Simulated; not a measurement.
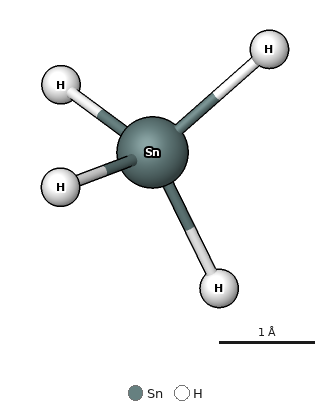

The structure (ball-and-stick view, seen at a tilt). Sticks mark near contacts.

**SnH4: single-point calculation**

The run: single-point calculation of SnH4, multiplicity 3. Method and program: CCSDT/STO-3G, UHF.

The geometry is that of the parent species in another charge or spin state. The geometry comes from this level: PBE0-D4/def2-TZVP.

**The input**
```yaml
crystal:
  periodic: [false, false, false]
  atoms:
    - {symbol: Sn, position_ang: [0.000030, 0.000010, 0.000040]}
    - {symbol: H, position_ang: [0.823920, -0.853480, 1.222940]}
    - {symbol: H, position_ang: [-1.563610, 0.403420, 0.543140]}
    - {symbol: H, position_ang: [-0.116810, -0.974610, -1.392490]}
    - {symbol: H, position_ang: [0.856470, 1.424640, -0.373640]}
basis:
  gaussian:
    orbitals: STO-3G
magnetization:
  spin_polarized: true
  initial_magnetization: 2
correlation:
  method: ccsdt
  frozen_orbitals: {H: 0, Sn: 18}
accuracy: high
scf:
  omitted_lower_state_checks: [cluster_reference, increment]
```

Launched with:
```bash
dft run input.yaml --threads 1 --pin off --max-ram 3480MiB --events-out events.jsonl --progress --plain --runs-dir runs
```

**The program's output**
```
Functional definition: HF
  name "HF"
  exchange = exact_x
  correlation = 0
these checks for a lower state are left out or cut short: cluster_reference, increment
543 factors; integrals over basis functions are off by at most 4.9e-9 eV
mean field evaluation 1: about -162318.2125 eV, gradient 6.1e0 eV
mean field evaluation 2: about -162318.3088 eV, gradient 6.1e0 eV
mean field evaluation 4: about -162319.5775 eV, gradient 2.9e0 eV
mean field evaluation 8: about -162319.4885 eV, gradient 2.0e0 eV
mean field evaluation 16: about -162321.9474 eV, gradient 2.5e-4 eV
mean field evaluation 32: about -162321.6808 eV, gradient 2.4e0 eV
mean field -162321.94770728 eV, -5965.2215524746 hartree, gradient 1.2e-8 eV, S^2 2.006215; 2 other end points of the search recorded, 0 dependent functions left out
18 core orbitals not correlated: weight in the atoms' cores, before any rotation towards them, 1.000 or more for the frozen orbitals, at most 0.000 for the correlated occupied ones
reference -162321.94770728 eV, -5965.2215524746 hartree; 10, 8 occupied and 3, 5 virtual orbitals, 543 factors
second order -0.92670120 eV of doubles, -0.00000000 eV of singles
cycle   1  -1.25741905 eV  change   -3.3e-1 eV  update   5.6e-2
cycle   2  -1.48143857 eV  change   -2.2e-1 eV  update   2.6e-2
cycle   3  -1.49490565 eV  change   -1.3e-2 eV  update   1.1e-2
cycle   4  -1.50193513 eV  change   -7.0e-3 eV  update   8.9e-3
cycle   5  -1.50379136 eV  change   -1.9e-3 eV  update   8.7e-3
cycle   6  -1.49716122 eV  change    6.6e-3 eV  update   8.7e-3
cycle   7  -1.42449862 eV  change    7.3e-2 eV  update   8.5e-3
cycle   8  -1.42905649 eV  change   -4.6e-3 eV  update   5.5e-3
cycle   9  -1.39729261 eV  change    3.2e-2 eV  update   5.0e-3
cycle  10  -1.36570232 eV  change    3.2e-2 eV  update   4.1e-3
cycle  11  -1.37197393 eV  change   -6.3e-3 eV  update   3.4e-3
cycle  12  -1.36554680 eV  change    6.4e-3 eV  update   1.1e-3
cycle  13  -1.36871470 eV  change   -3.2e-3 eV  update   1.3e-3
cycle  14  -1.36769570 eV  change    1.0e-3 eV  update   4.6e-4
cycle  15  -1.36714922 eV  change    5.5e-4 eV  update   2.9e-4
cycle  16  -1.36693422 eV  change    2.1e-4 eV  update   1.3e-4
cycle  17  -1.36700927 eV  change   -7.5e-5 eV  update   5.4e-5
cycle  18  -1.36700500 eV  change    4.3e-6 eV  update   4.5e-5
cycle  19  -1.36699425 eV  change    1.1e-5 eV  update   2.3e-5
cycle  20  -1.36699109 eV  change    3.2e-6 eV  update   1.4e-5
cycle  21  -1.36699312 eV  change   -2.0e-6 eV  update   1.1e-5
cycle  22  -1.36699716 eV  change   -4.0e-6 eV  update   1.0e-5
cycle  23  -1.36700755 eV  change   -1.0e-5 eV  update   1.0e-5
cycle  24  -1.36702124 eV  change   -1.4e-5 eV  update   1.0e-5
cycle  25  -1.36703069 eV  change   -9.5e-6 eV  update   1.1e-5
cycle  26  -1.36702173 eV  change    9.0e-6 eV  update   8.5e-6
cycle  27  -1.36700543 eV  change    1.6e-5 eV  update   8.2e-6
cycle  28  -1.36700162 eV  change    3.8e-6 eV  update   5.4e-6
cycle  29  -1.36700133 eV  change    2.9e-7 eV  update   2.9e-6
cycle  30  -1.36700097 eV  change    3.6e-7 eV  update   1.6e-6
cycle  31  -1.36699967 eV  change    1.3e-6 eV  update   1.4e-6
cycle  32  -1.36699848 eV  change    1.2e-6 eV  update   7.7e-7
cycle  33  -1.36699834 eV  change    1.5e-7 eV  update   3.6e-7
cycle  34  -1.36699832 eV  change    1.8e-8 eV  update   2.0e-7
cycle  35  -1.36699837 eV  change   -5.3e-8 eV  update   1.3e-7
cycle  36  -1.36699847 eV  change   -9.6e-8 eV  update   1.0e-7
cycle  37  -1.36699866 eV  change   -1.9e-7 eV  update   9.4e-8
cycle  38  -1.36699878 eV  change   -1.2e-7 eV  update   8.6e-8
cycle  39  -1.36699885 eV  change   -7.1e-8 eV  update   7.7e-8
cycle  40  -1.36699894 eV  change   -8.9e-8 eV  update   6.5e-8
cycle  41  -1.36699899 eV  change   -4.9e-8 eV  update   6.3e-8
cycle  42  -1.36699905 eV  change   -5.6e-8 eV  update   6.3e-8
cycle  43  -1.36699911 eV  change   -6.6e-8 eV  update   6.1e-8
cycle  44  -1.36699916 eV  change   -4.4e-8 eV  update   6.1e-8
cycle  45  -1.36699914 eV  change    1.2e-8 eV  update   6.1e-8
cycle  46  -1.36699912 eV  change    2.2e-8 eV  update   5.0e-8
cycle  47  -1.36699912 eV  change    1.7e-9 eV  update   4.4e-8
cycle  48  -1.36699912 eV  change   -1.4e-9 eV  update   4.3e-8
cycle  49  -1.36699912 eV  change    6.8e-9 eV  update   4.1e-8
cycle  50  -1.36699911 eV  change    9.1e-9 eV  update   4.1e-8
cycle  51  -1.36699910 eV  change    9.2e-9 eV  update   4.1e-8
cycle  52  -1.36699909 eV  change    3.5e-9 eV  update   4.0e-8
cycle  53  -1.36699909 eV  change    7.8e-9 eV  update   4.0e-8
cycle  54  -1.36699907 eV  change    1.4e-8 eV  update   4.0e-8
cycle  55  -1.36699907 eV  change   -3.2e-9 eV  update   3.9e-8
cycle  56  -1.36699909 eV  change   -1.6e-8 eV  update   3.5e-8
cycle  57  -1.36699909 eV  change    2.7e-9 eV  update   3.3e-8
cycle  58  -1.36699908 eV  change    1.3e-8 eV  update   3.0e-8
cycle  59  -1.36699907 eV  change    1.2e-9 eV  update   2.9e-8
cycle  60  -1.36699908 eV  change   -5.3e-9 eV  update   2.8e-8
cycle  61  -1.36699908 eV  change   -1.5e-9 eV  update   2.7e-8
cycle  62  -1.36699908 eV  change    3.5e-9 eV  update   2.6e-8
cycle  63  -1.36699908 eV  change   -1.9e-9 eV  update   2.3e-8
cycle  64  -1.36699908 eV  change    1.7e-9 eV  update   1.4e-8
cycle  65  -1.36699907 eV  change    7.6e-9 eV  update   1.2e-8
cycle  66  -1.36699906 eV  change    6.2e-9 eV  update   1.1e-8
cycle  67  -1.36699906 eV  change  -1.7e-10 eV  update   9.4e-9
cycle  68  -1.36699906 eV  change   9.8e-10 eV  update   8.5e-9
cycle  69  -1.36699905 eV  change    7.9e-9 eV  update   8.0e-9
cycle  70  -1.36699904 eV  change    1.2e-8 eV  update   7.6e-9
cycle  71  -1.36699904 eV  change    4.5e-9 eV  update   7.2e-9
cycle  72  -1.36699904 eV  change    1.7e-9 eV  update   7.1e-9
cycle  73  -1.36699904 eV  change   -1.5e-9 eV  update   7.0e-9
cycle  74  -1.36699904 eV  change   -6.0e-9 eV  update   7.0e-9
cycle  75  -1.36699905 eV  change   -1.9e-9 eV  update   7.0e-9
cycle  76  -1.36699905 eV  change  -2.4e-10 eV  update   6.9e-9
cycle  77  -1.36699905 eV  change   3.0e-12 eV  update   6.8e-9
cycle  78  -1.36699905 eV  change   6.8e-12 eV  update   6.6e-9
cycle  79  -1.36699905 eV  change   2.6e-10 eV  update   6.6e-9
cycle  80  -1.36699905 eV  change   -3.1e-9 eV  update   6.6e-9
cycle  81  -1.36699905 eV  change   -3.6e-9 eV  update   6.6e-9
cycle  82  -1.36699906 eV  change   -3.3e-9 eV  update   6.6e-9
cycle  83  -1.36699907 eV  change   -1.1e-8 eV  update   6.6e-9
cycle  84  -1.36699909 eV  change   -1.9e-8 eV  update   6.6e-9
cycle  85  -1.36699910 eV  change   -9.0e-9 eV  update   6.1e-9
cycle  86  -1.36699910 eV  change   -4.8e-9 eV  update   5.2e-9
cycle  87  -1.36699910 eV  change   -4.4e-9 eV  update   4.1e-9
cycle  88  -1.36699911 eV  change   -3.0e-9 eV  update   3.5e-9
cycle  89  -1.36699911 eV  change  -4.3e-10 eV  update   2.9e-9
cycle  90  -1.36699911 eV  change   1.3e-10 eV  update   2.1e-9
cycle  91  -1.36699911 eV  change  -6.5e-11 eV  update   1.8e-9
cycle  92  -1.36699911 eV  change    1.1e-9 eV  update   1.6e-9
cycle  93  -1.36699910 eV  change    2.7e-9 eV  update   1.5e-9
cycle  94  -1.36699910 eV  change    1.4e-9 eV  update   1.2e-9
cycle  95  -1.36699910 eV  change   -1.4e-9 eV  update   1.1e-9
cycle  96  -1.36699911 eV  change   -1.0e-9 eV  update  8.7e-10
cycle  97  -1.36699911 eV  change   -1.1e-9 eV  update  7.3e-10
cycle  98  -1.36699911 eV  change   -2.0e-9 eV  update  6.1e-10
cycle  99  -1.36699911 eV  change   -1.6e-9 eV  update  5.5e-10
cycle 100  -1.36699911 eV  change  -7.6e-10 eV  update  4.3e-10
cycle 101  -1.36699911 eV  change  -2.2e-10 eV  update  3.0e-10
Total energy: -162323.31470639 eV, -5965.2717887653 hartree
Checks for a lower state left out: cluster_reference, increment
```

**Key numbers**

- outcome: converged
- total energy: −5965.271789 hartree
- SCF energy: −5965.221552 hartree
- MP2 energy: −5965.255608 hartree
- correlation energy: −0.050236 hartree
- basis functions: 31
- T1 diagnostic: 0.033
- ⟨S²⟩: 2.006
- SCF solution under orbital rotations: stable
- hardware: 1 thread of Arm Neoverse V2, 24 GiB of memory available, shared host
- wall time: 2.8 s
- peak memory: 0.093 GiB
